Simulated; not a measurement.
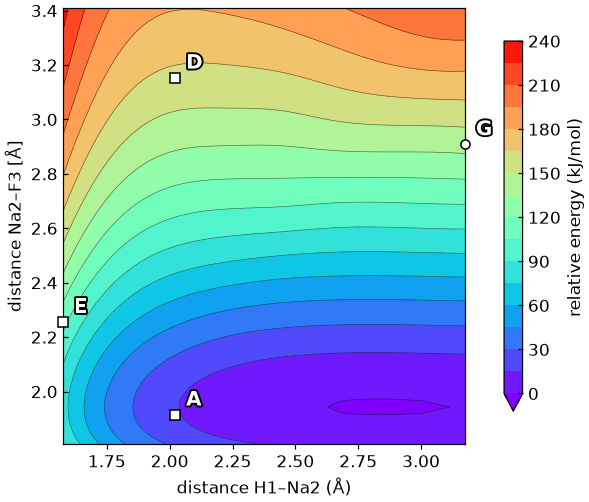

The system H + NaF, spin multiplicity 2. Coordinates scanned: (1) distance H1–Na2; (2) distance Na2–F3. Nothing is relaxed (the angle H1–Na2–F3 is fixed at 180 degrees). Grid: 9 × 9 points. Points are written as (first, second). Energies are in kJ/mol, from the lowest grid point. Computed with UKS PBE0-D4/def2-SVPD.

Drawn: filled contours, lettered points. Between grid points the surface is interpolated.

Is A the lowest point of the computed grid?

No. A lies 16 kJ/mol above the lowest grid point, which is at (2.921 Å, 1.915 Å).

Rank the lettered points by energy, lowest first.

A (16 kJ/mol), E (109 kJ/mol), G (140 kJ/mol), D (161 kJ/mol).

The run behind this (3 atoms in its input) took 5.7 min on one thread of Intel Xeon Platinum 8488C (Sapphire Rapids). The host was shared, and the program was a development build.
